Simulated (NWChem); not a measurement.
# Geometry relaxation of SiH4 (part 1 of 3)

The run: geometry relaxation of SiH4, SMILES [SiH4]. Method and program: M06-2X/LANL2DZ, RKS, core potentials LANL2DZ (NWChem 7.3.0).

The geometry comes from this level: PBE0-D4/def2-TZVP.

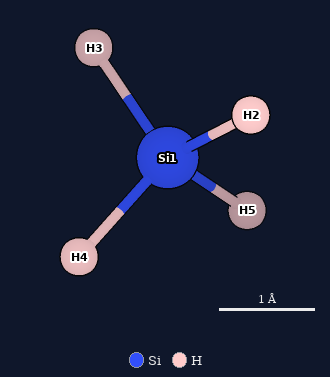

Fig. 1: The input geometry (ball-and-stick view, seen at a tilt; atoms are numbered from 1 in the order of the input). Bond lengths as drawn: H–Si 1.48 Å.

**Input**
```
start a
memory total 2200 mb

geometry units angstroms
  Si    0.000000    0.000000   -0.000100
  H     0.967600   -0.688400    0.890900
  H    -1.331000    0.044900    0.656000
  H    -0.105100   -0.740300   -1.282600
  H     0.468500    1.383800   -0.264200
end

basis spherical bse
  * library LANL2DZ
end

ecp bse
  Si library LANL2DZ
end

dft
  xc m06-2x
  grid fine
  convergence energy 1e-08
  iterations 100
  mulliken
  print low
end

driver
  tight
  maxiter 40
end

task dft optimize
```

Launch command:
```bash
nwchem a.nw > a.out
```

**Output**
```
Northwest Computational Chemistry Package (NWChem) 7.3.0
             --------------------------------------------------------

           Job information
           ---------------

    nwchem branch   = 7.3.0
    use scalapack   = T
    input           = a.nw
    prefix          = a.
    data base       = ./a.db
    status          = startup
    nproc           =        1

           Memory information
           ------------------

    heap     =     72089594 doubles =      550.0 Mbytes
    stack    =     72089599 doubles =      550.0 Mbytes
    global   =    144179200 doubles =     1100.0 Mbytes (distinct from heap & stack)
    total    =    288358393 doubles =     2200.0 Mbytes
    verify   = yes
    hardfail = no

           Directory information
           ---------------------

  0 permanent = .
  0 scratch   = .

                                NWChem Input Module
                                -------------------

 Scaling coordinates for geometry "geometry" by  1.889725989
 (inverse scale =  0.529177249)

 C1  symmetry detected

          ------
          auto-z
          ------
  Looking for out-of-plane bends
  no constraints, skipping    0.0000000000000000
  no constraints, skipping    0.0000000000000000

                             Geometry "geometry" -> ""
                             -------------------------

 Output coordinates in angstroms (scale by  1.889725989 to convert to a.u.)

  No.       Tag          Charge          X              Y              Z
 ---- ---------------- ---------- -------------- -------------- --------------
    1 Si                  14.0000     0.00002456    -0.00001235    -0.00000398
    2 H                    1.0000    -0.75332127     0.09481295     1.27573249
    3 H                    1.0000    -0.95500306    -0.05777213    -1.13518250
    4 H                    1.0000     0.83425676    -1.22797406     0.00793453
    5 H                    1.0000     0.87372372     1.19110617    -0.14842881

      Atomic Mass
      -----------

      Si                27.976930
      H                  1.007825

 Effective nuclear repulsion energy (a.u.)      21.2705898105

            Nuclear Dipole moment (a.u.)
            ----------------------------
        X                 Y               Z
 ---------------- ---------------- ----------------
     0.0000000000    -0.0000000000    -0.0000000000

                                Z-matrix (autoz)
                                --------

 Units are Angstrom for bonds and degrees for angles

      Type          Name      I     J     K     L     M      Value
      ----------- --------  ----- ----- ----- ----- ----- ----------
    1 Stretch                  1     2                       1.48460
    2 Stretch                  1     3                       1.48460
    3 Stretch                  1     4                       1.48455
    4 Stretch                  1     5                       1.48464
    5 Bend                     2     1     3               109.45802
    6 Bend                     2     1     4               109.47470
    7 Bend                     2     1     5               109.46862
    8 Bend                     3     1     4               109.47516
    9 Bend                     3     1     5               109.47174
   10 Bend                     4     1     5               109.47908

            XYZ format geometry
            -------------------
     5
 geometry
 Si                    0.00002456    -0.00001235    -0.00000398
 H                    -0.75332127     0.09481295     1.27573249
 H                    -0.95500306    -0.05777213    -1.13518250
 H                     0.83425676    -1.22797406     0.00793453
 H                     0.87372372     1.19110617    -0.14842881

 ==============================================================================
                                internuclear distances
 ------------------------------------------------------------------------------
       center one      |      center two      | atomic units |  angstroms
 ------------------------------------------------------------------------------
    2 H                |   1 Si               |     2.80548  |     1.48460
    3 H                |   1 Si               |     2.80549  |     1.48460
    4 H                |   1 Si               |     2.80540  |     1.48455
    5 H                |   1 Si               |     2.80555  |     1.48464
 ------------------------------------------------------------------------------
                         number of included internuclear distances:          4
 ==============================================================================

 ==============================================================================
                                 internuclear angles
 ------------------------------------------------------------------------------
        center 1       |       center 2       |       center 3       |  degrees
 ------------------------------------------------------------------------------
    2 H                |   1 Si               |   3 H                |   109.46
    2 H                |   1 Si               |   4 H                |   109.47
    2 H                |   1 Si               |   5 H                |   109.47
    3 H                |   1 Si               |   4 H                |   109.48
    3 H                |   1 Si               |   5 H                |   109.47
    4 H                |   1 Si               |   5 H                |   109.48
 ------------------------------------------------------------------------------
                            number of included internuclear angles:          6
 ==============================================================================

 Summary of "ao basis" -> "" (spherical)
 ------------------------------------------------------------------------------
       Tag                 Description            Shells   Functions and Types
 ---------------- ------------------------------  ------  ---------------------
 *                          LANL2DZ                   on all atoms

                 ECP       "ecp basis" -> "" (cartesian)
                -----
  [basis functions not shown]

                           NWChem Geometry Optimization
                           ----------------------------

  no constraints, skipping    0.0000000000000000
 maximum gradient threshold         (gmax) =   0.000015
 rms gradient threshold             (grms) =   0.000010
 maximum cartesian step threshold   (xmax) =   0.000060
 rms cartesian step threshold       (xrms) =   0.000040
 fixed trust radius                (trust) =   0.300000
 maximum step size to saddle      (sadstp) =   0.100000
 energy precision                  (eprec) =   5.0D-06
 maximum number of steps          (nptopt) =   40
 initial hessian option           (inhess) =    0
 line search option               (linopt) =    1
 hessian update option            (modupd) =    1
 saddle point option              (modsad) =    0
 initial eigen-mode to follow     (moddir) =    0
 initial variable to follow       (vardir) =    0
 follow first negative mode     (firstneg) =    T
 apply conjugacy                    (opcg) =    F
 source of zmatrix                         =   autoz

          -------------------
          Energy Minimization
          -------------------

 Names of Z-matrix variables
    1              2              3              4              5
    6              7              8              9             10

 Variables with the same non-blank name are constrained to be equal

 Using diagonal initial Hessian
 Scaling for Hessian diagonals: bonds = 1.00  angles = 0.25  torsions = 0.10

          --------
          Step   0
          --------

                         Geometry "geometry" -> "geometry"
                         ---------------------------------

 Output coordinates in angstroms (scale by  1.889725989 to convert to a.u.)

  No.       Tag          Charge          X              Y              Z
 ---- ---------------- ---------- -------------- -------------- --------------
    1 Si                  14.0000     0.00002456    -0.00001235    -0.00000398
    2 H                    1.0000    -0.75332127     0.09481295     1.27573249
    3 H                    1.0000    -0.95500306    -0.05777213    -1.13518250
    4 H                    1.0000     0.83425676    -1.22797406     0.00793453
    5 H                    1.0000     0.87372372     1.19110617    -0.14842881

      Atomic Mass
      -----------

      Si                27.976930
      H                  1.007825

 Effective nuclear repulsion energy (a.u.)      21.2705898105

            Nuclear Dipole moment (a.u.)
            ----------------------------
        X                 Y               Z
 ---------------- ---------------- ----------------
     0.0000000000    -0.0000000000    -0.0000000000

                                 NWChem DFT Module
                                 -----------------

                      Basis "ao basis" -> "ao basis" (spherical)
                      -----
  [basis functions not shown]

 Summary of "ao basis" -> "ao basis" (spherical)
 ------------------------------------------------------------------------------
       Tag                 Description            Shells   Functions and Types
 ---------------- ------------------------------  ------  ---------------------
 Si                         LANL2DZ                  4        8   2s2p
 H                          LANL2DZ                  2        2   2s

  Caching 1-el integrals
   Time after variat. SCF:      0.1

     ---------------------------------------------
      Total Density - Mulliken Population Analysis
     ---------------------------------------------

    Atom       Charge   Shell Charges
 -----------   ------   -------------------------------------------------------
    1 Si   4     3.71   0.73  0.65  1.45  0.88
    2 H    1     1.07   0.46  0.62
    3 H    1     1.07   0.46  0.62
    4 H    1     1.07   0.46  0.62
    5 H    1     1.07   0.46  0.62
   Time prior to 1st pass:      0.1

           Memory utilization after 1st SCF pass:
           Heap Space remaining (MW):       37.28            37278946
          Stack Space remaining (MW):       72.09            72089340

   convergence    iter        energy       DeltaE   RMS-Dens  Diis-err    time
 ---------------- ----- ----------------- --------- --------- ---------  ------
 d= 0,ls=0.0,diis     1     -6.2118865773 -1.32D+01  1.10D-02  2.97D-02     0.3
 d= 0,ls=0.0,diis     2     -6.2191202712 -7.23D-03  2.46D-03  5.88D-04     0.5
 d= 0,ls=0.0,diis     3     -6.2189685015  1.52D-04  5.66D-04  4.81D-05     0.7
 d= 0,ls=0.0,diis     4     -6.2189807771 -1.23D-05  1.84D-04  1.24D-06     0.9
 d= 0,ls=0.0,diis     5     -6.2189812240 -4.47D-07  9.26D-06  9.60D-09     1.1
 d= 0,ls=0.0,diis     6     -6.2189812265 -2.48D-09  1.04D-06  2.80D-11     1.3

         Total DFT energy =       -6.218981226479
      One electron energy =      -21.760196102662
           Coulomb energy =       11.058070884483
    Exchange-Corr. energy =       -2.529640961332
 Nuclear repulsion energy =        7.012784953031

 Numeric. integr. density =        7.999999969916

     Total iterative time =      1.3s

     ---------------------------------------------
      Total Density - Mulliken Population Analysis
     ---------------------------------------------

    Atom       Charge   Shell Charges
 -----------   ------   -------------------------------------------------------
    1 Si   4     3.61   0.70  0.59  1.62  0.70
    2 H    1     1.10   0.49  0.60
    3 H    1     1.10   0.49  0.60
    4 H    1     1.10   0.49  0.60
    5 H    1     1.10   0.49  0.60

     -------------------------------------------
      Total Density - Lowdin Population Analysis
     -------------------------------------------

    Atom       Charge   Shell Charges
 -----------   ------   -------------------------------------------------------
    1 Si   4     3.72   0.58  0.50  1.48  1.15
    2 H    1     1.07   0.48  0.59
    3 H    1     1.07   0.48  0.59
    4 H    1     1.07   0.48  0.59
    5 H    1     1.07   0.48  0.59

                         DFT ENERGY GRADIENTS
```

Cost: the NWChem run behind this (5 atoms in its input) needed 6 s on one thread of AMD EPYC 7R43 (Zen 3). The host was shared with other jobs, which can slow a run.
